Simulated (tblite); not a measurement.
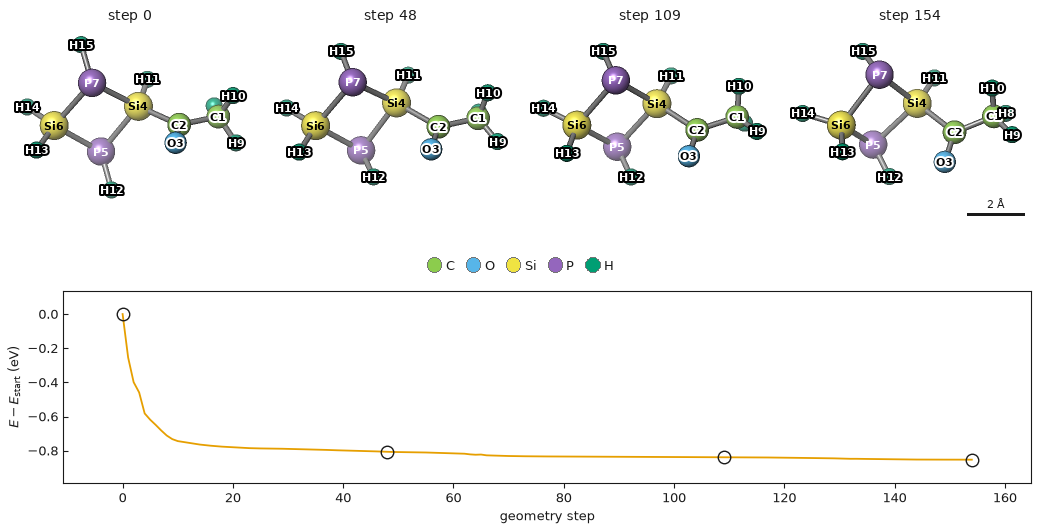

Frames of a relaxation of C2H8OP2Si2, marked on the history of the run. A ball-and-stick model, seen at a tilt.

Level of theory: tblite, GFN2-xTB geometry optimisation, gas phase. 

### What happens along the run?

The energy falls by 0.853 eV in 154 geometry steps. O3 moves most after the best rigid fit: 1.17 Å. By element the largest moves are O 1.17 Å, H 1.00 Å, P 0.54 Å, C 0.47 Å, Si 0.41 Å. Among the contacts that change: C2–Si4 1.829 → 1.927 Å, P7–H15 1.475 → 1.385 Å, P5–Si6 2.194 → 2.268 Å, P5–H12 1.450 → 1.380 Å. Among the angles between lasting bonds that change: Si6–P5–H12 116.2° → 96.5°, Si4–P5–H12 114.9° → 95.5°, Si4–P7–H15 110.4° → 92.6°. Among other motions, torsion angles change about C1–C2 by about 50°, C2–Si4 by about 35°, Si4–P7 by about 30°. From step 0 to 48: H12 moves most (0.58 Å), energy −0.806 eV. From step 48 to 109: H9 moves most (0.65 Å), energy −0.032 eV. From step 109 to 154: H13 moves most (0.61 Å), energy −0.014 eV.

Cost: the GFN2-xTB geometry optimisation behind this (15 atoms in its input) took 2.6 s of wall time on one thread of Intel Xeon Platinum 8259CL, with a peak memory of 0.18 GiB. The host was shared with other jobs.
